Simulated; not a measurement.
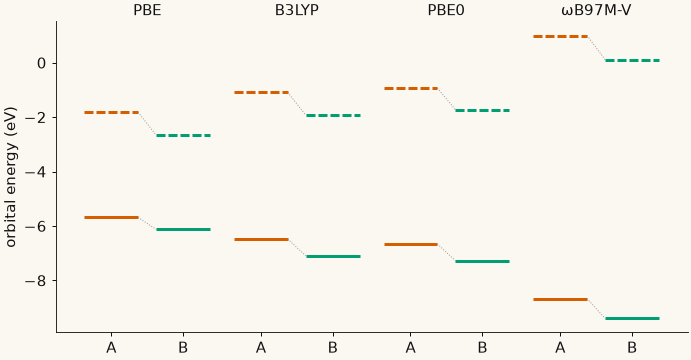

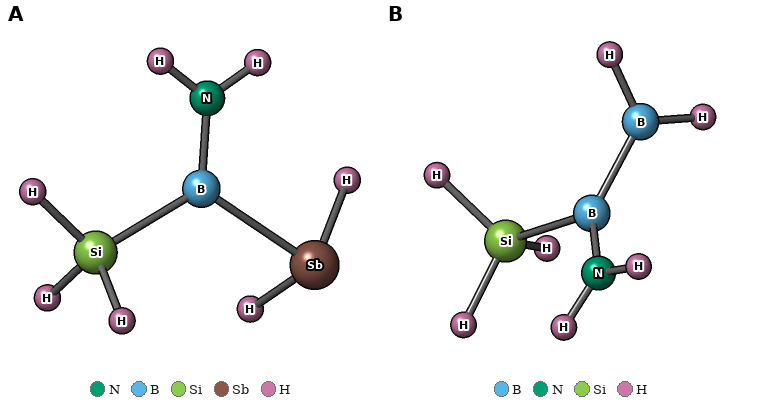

One change: A, BSiSbNH₇ (SMILES N[B]([SiH3])[SbH2]), becomes B, B₂SiNH₇ (SMILES BB(N)[SiH3]). SbH₂ on B is replaced by BH₂. HOMO (solid) and LUMO (dashed) computed in def2-TZVPP at PBE0-D4/def2-TZVP geometries, both minima by their frequencies, gas phase. Empty levels above zero depend strongly on the basis.

> What does the change do to HOMO and LUMO?

PBE: the HOMO falls by 0.44 eV, the LUMO falls by 0.84 eV, and the separation goes from 3.86 to 3.47 eV. B3LYP: the HOMO falls by 0.62 eV, the LUMO falls by 0.83 eV, and the separation goes from 5.39 to 5.17 eV. PBE0: the HOMO falls by 0.61 eV, the LUMO falls by 0.79 eV, and the separation goes from 5.73 to 5.55 eV. ωB97M-V: the HOMO falls by 0.73 eV, the LUMO falls by 0.88 eV, and the separation goes from 9.67 to 9.51 eV.

> Do the functionals agree on the effect?

They agree on the direction for both levels; the HOMO shift lies between −0.73 and −0.44 eV and the LUMO shift between −0.88 and −0.79 eV, while the separations themselves differ by up to 6.0 eV between functionals.

Note: core potentials past krypton; spin-orbit coupling is left out, and with Sb it can shift these values.
